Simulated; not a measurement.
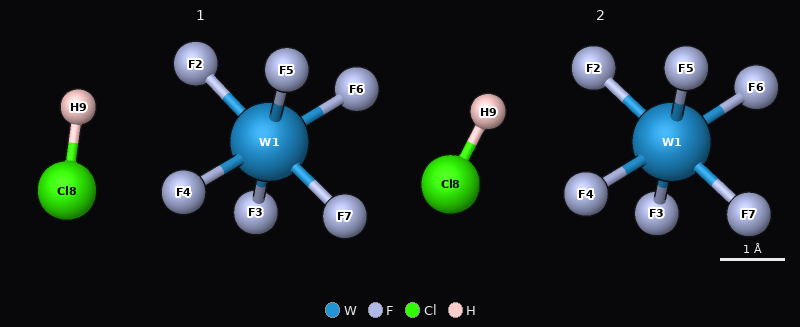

Two geometries of WHClF6, drawn at one scale. One is the start of a relaxation, the other its converged end. The picture is a ball-and-stick view, seen at a tilt.

Computed with RKS LDA/def2-SVP. (no spin polarisation; force threshold 0.03 eV/Å; at most 50 steps)

> Which of the two is the end point?

Structure 2 is the relaxed one. The run was meant to prepare an end point of a later path (reaction) calculation, from a guessed geometry; whether the relaxed structure still is that end point isn't judged here. After 6 geometry steps the energy has fallen by 0.054 eV. Largest force component: 0.76 eV/Å at the start, 0.0064 eV/Å at the end. The atom that moves furthest after the best rigid fit is Cl8 (0.30 Å). By element the largest moves are Cl 0.30 Å, H 0.18 Å, F 0.08 Å, W 0.04 Å. Near-neighbour distances that change, for instance: W1–Cl8 3.599 → 3.898 Å, Cl8–H9 1.336 → 1.305 Å, W1–F2 1.851 → 1.859 Å. The run took 7.8 s on 4 threads of Intel(R) Xeon(R) Platinum 8488C (Sapphire Rapids), on a shared host, peak memory 0.23 GiB.
